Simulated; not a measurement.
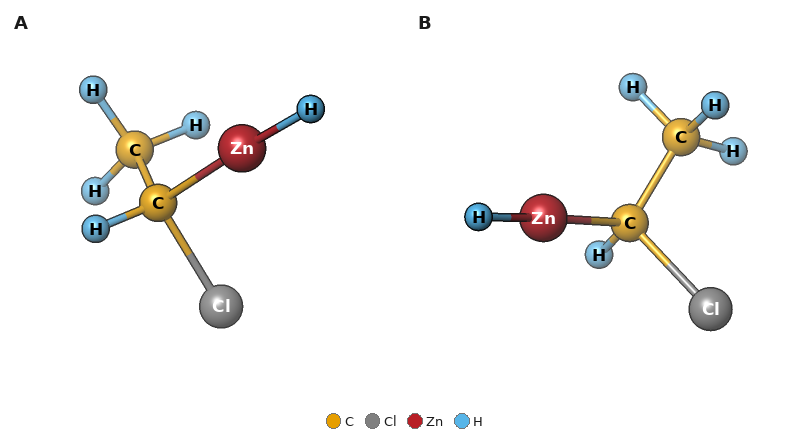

Depth is shown by fading: the farther an atom, the more it takes the colour of the background. The geometry was computed by an optimisation with PBE0-D4/def2-TZVP. No frequency run is at hand to confirm it as a minimum.

### Can A be turned into B by a rotation alone?

Yes. They are the same structure, C2H5ClZn (C[C@@H](Cl)[ZnH]), seen from two directions: a rotation takes one into the other. The geometry is chiral (C1), so its mirror image would differ.

The PBE0-D4/def2-TZVP relaxation behind this (9 atoms in its input) took 26 s (wall time) on 4 threads of Arm Neoverse V1. The host was shared, so the time is rough. The program was a development build.
